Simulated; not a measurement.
# RuAl/GaN/RuAl, plane by plane

A film of GaN between RuAl on both sides, with empty space beyond the electrodes. The picture shows the structure after relaxing the atoms with PBE.

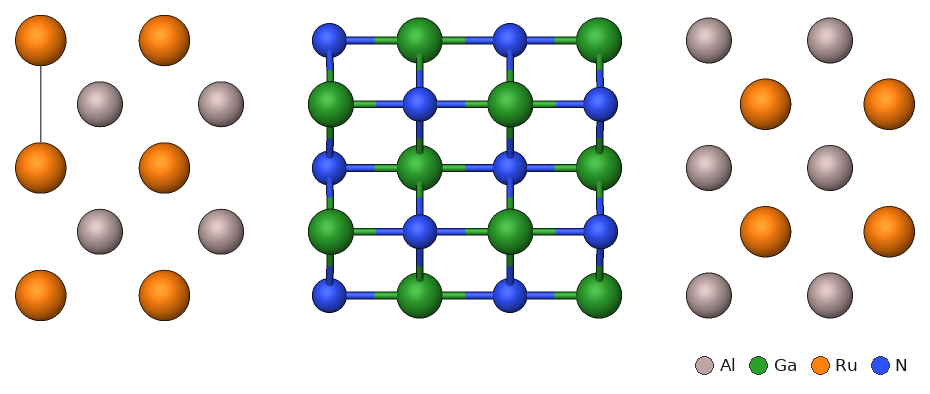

GaN has the rock-salt structure here. Left to right the picture shows four planes of RuAl, four planes that hold Ga and N, and four planes of RuAl. From its first to its last plane the GaN film measures 6.38 Å. On both sides the electrode's nearest plane stands 2.58 Å away. To share one net in the plane, the materials are stretched (+) or compressed (−) along the interface: RuAl by +0.6 %.

| plane | atoms | distance to the next (Å) |
| --- | --- | --- |
| 1 | 1 Ru | 1.40 |
| 2 | 1 Al | 1.53 |
| 3 | 1 Ru | 1.34 |
| 4 | 1 Al | 2.58 |
| 5 | 1 N and 1 Ga | 2.12 |
| 6 | 1 N and 1 Ga | 2.14 |
| 7 | 1 N and 1 Ga | 2.12 |
| 8 | 1 N and 1 Ga | 2.58 |
| 9 | 1 Al | 1.34 |
| 10 | 1 Ru | 1.53 |
| 11 | 1 Al | 1.40 |
| 12 | 1 Ru |  |

Cost of the run (relaxation of atoms, PBE, AlGaRuN, 16 atoms, k-mesh 8×8×1, cutoff 420 eV): 62 s of wall time on 8 threads of Arm Neoverse V1, shared host.
